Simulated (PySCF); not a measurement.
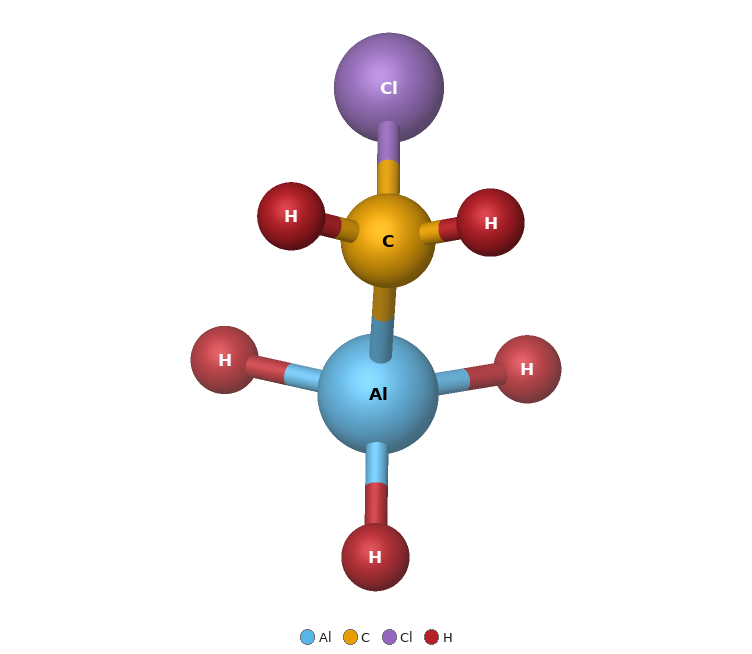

State: charge −1, singlet. The computed structure is the end point of a GFN2-xTB optimisation. No frequency run is at hand to confirm it as a minimum. Properties computed with PBE0/def2-SVPD, gas phase (PySCF 2.14.0).

Estimate the HOMO energy (Kohn–Sham orbital).

Answer. −1.89 eV.

Estimate the mean static polarisability.

Answer. 74.0 bohr³.

The geometry is semi-empirical. Around Al such bond lengths and angles can be off by a tenth of an ångström or more and by several degrees, and values that hang on the shape move with them.

The TDDFT PBE0/def2-SVPD run behind this (8 atoms in its input) took 4.8 s on one thread of Intel Xeon Platinum 8488C, with a peak memory of 0.48 GiB. The host was shared, so the time is rough.
